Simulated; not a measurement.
# Calculations on SnH$_{5}$OCl

## 1. Relaxation

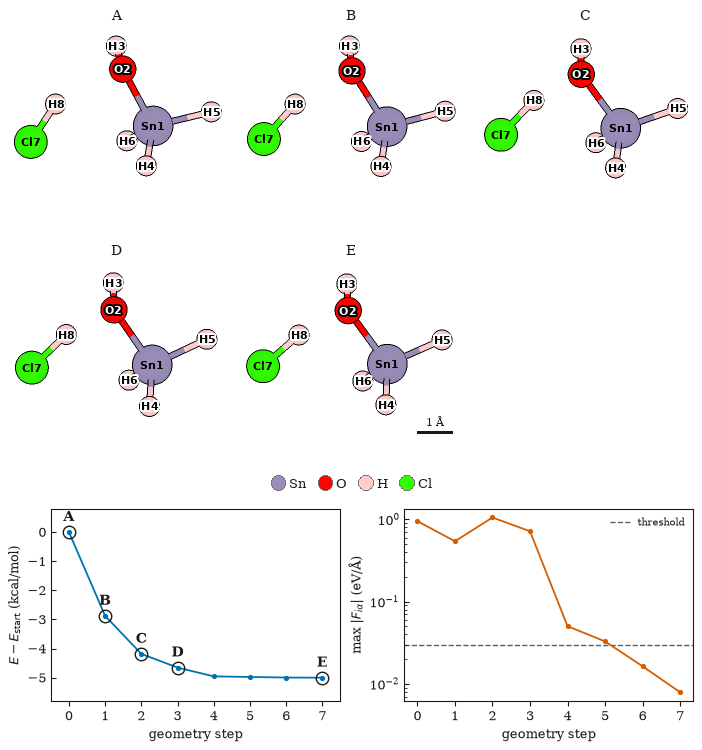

Frames of a relaxation of SnH$_{5}$OCl, marked on the history of the run. The picture is a ball-and-stick view, seen at a tilt.

The run was meant to prepare an end point of a later path (reaction) calculation, from a guessed geometry; whether the relaxed structure still is that end point isn't judged here.

The calculation used RKS PBE/def2-SVP. (no spin polarisation; force threshold 0.03 eV/Å; at most 50 steps)

**Describe the path.**

The largest move after the best rigid fit is that of H8, 0.36 Å. By element the largest moves are H 0.36 Å, Cl 0.32 Å, O 0.31 Å, Sn 0.09 Å. Some distances before and after: Sn1–O2 1.991 → 2.061 Å, Cl7–H8 1.341 → 1.365 Å, Sn1–H5 1.737 → 1.730 Å, Sn1–H6 1.729 → 1.722 Å. Bond angles that change, for instance: O2–Sn1–H5 106.5° → 104.1°. After 7 geometry steps the energy has fallen by 5.00 kcal/mol. The largest force component goes from 0.95 to 0.0079 eV/Å. From step 0 to 1: H8 moves most (0.19 Å), energy −2.88 kcal/mol. From step 1 to 2: H8 moves most (0.19 Å), energy −1.31 kcal/mol. From step 2 to 3: H5 moves most (0.15 Å), energy −0.47 kcal/mol. From step 3 to 7: Cl7 moves most (0.11 Å), energy −0.35 kcal/mol.

| step | E − E(0), kcal/mol | largest force component, eV/Å |
| --- | --- | --- |
| 0 | 0.00 | 0.9485 |
| 1 | -2.88 | 0.5410 |
| 2 | -4.18 | 1.0527 |
| 3 | -4.65 | 0.7157 |
| 4 | -4.96 | 0.0502 |
| 5 | -4.98 | 0.0328 |
| 6 | -5.00 | 0.0163 |
| 7 | -5.00 | 0.0079 |

## 2. Relaxation

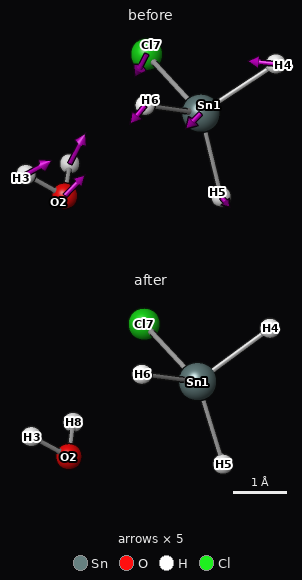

The structure of SnH$_{5}$OCl before (top) and after (bottom) a relaxation, at one scale. The purple arrows give the displacements, 5 times their true length.

Style: ball-and-stick. Shown from a free direction.

The run was meant to prepare an end point of a later path (reaction) calculation, from a guessed geometry; whether the relaxed structure still is that end point isn't judged here.

Method: RKS PBE/def2-SVP. Set-up: no spin polarisation; force threshold 0.03 eV/Å; at most 50 steps.

Q: What changed between the two?

A: H8 moves most after the best rigid fit: 0.14 Å. By element the largest moves are H 0.14 Å, O 0.12 Å, Cl 0.12 Å, Sn 0.09 Å. Among the contacts that change: Sn1–O2 3.158 → 2.959 Å, O2–H8 0.992 → 0.983 Å, Sn1–Cl7 2.409 → 2.417 Å. After 5 accepted moves (6 points after the start) the energy has fallen by 0.023 eV. The largest force component goes from 0.48 to 0.0062 eV/Å. The line search rejected the trial step at point 2 of the run, counted from 0.

Limits of the set-up: the start holds two separate molecules, 2.6 Å apart at their closest, whose relative position is a soft coordinate and is computed without a dispersion correction.

## 3. Path

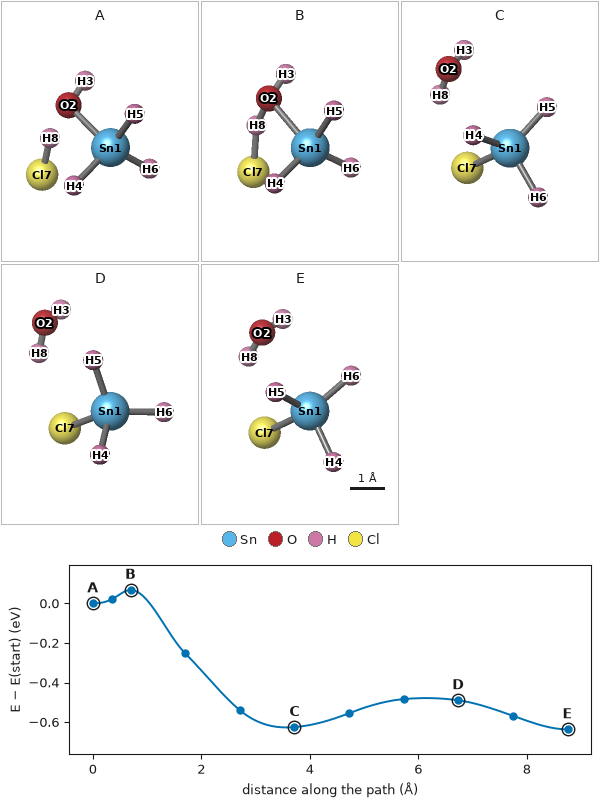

A nudged-elastic-band calculation for SnH₅OCl. Images are numbered from 0 (start) to 10 (end). Frames A to E are images 0, 2, 5, 8, 10. A ball-and-stick model, seen from a free direction.

Method: RKS PBE/def2-SVP. Settings: 9 movable images; climbing image; force threshold 0.03 eV/Å; iteration limit 60; starting path through a guess of the saddle point.

> Describe the mechanism and the energy profile.

The energy climbs by 0.07 eV to image 2 and then falls by 0.70 eV, so the end point sits at −0.64 eV. The profile has 2 maxima (images 2, 7) with a dip at image 5 (−0.63 eV), so the process runs in steps. The path has more than one stage, and so few images may leave a stage unresolved. Breaking: Cl7–H8 (1.36 → 1.54 at the top → 2.34 Å), Sn1–O2 (2.06 → 2.14 at the top → 2.96 Å). Forming: O2–H8 (1.58 → 1.24 at the top → 0.98 Å), Sn1–Cl7 (3.66 → 3.06 at the top → 2.42 Å). The band converged in 43 iterations. The largest component of the band force went from 4.1 to 0.024 eV/Å. The climbing image converged on the top of the path. Its vibrational analysis gives one imaginary mode (228i cm⁻¹), as a transition state must have.

The run took 11 min on 1 thread of AMD EPYC 7B13 (Zen 3), on a shared host, peak memory 0.14 GiB.
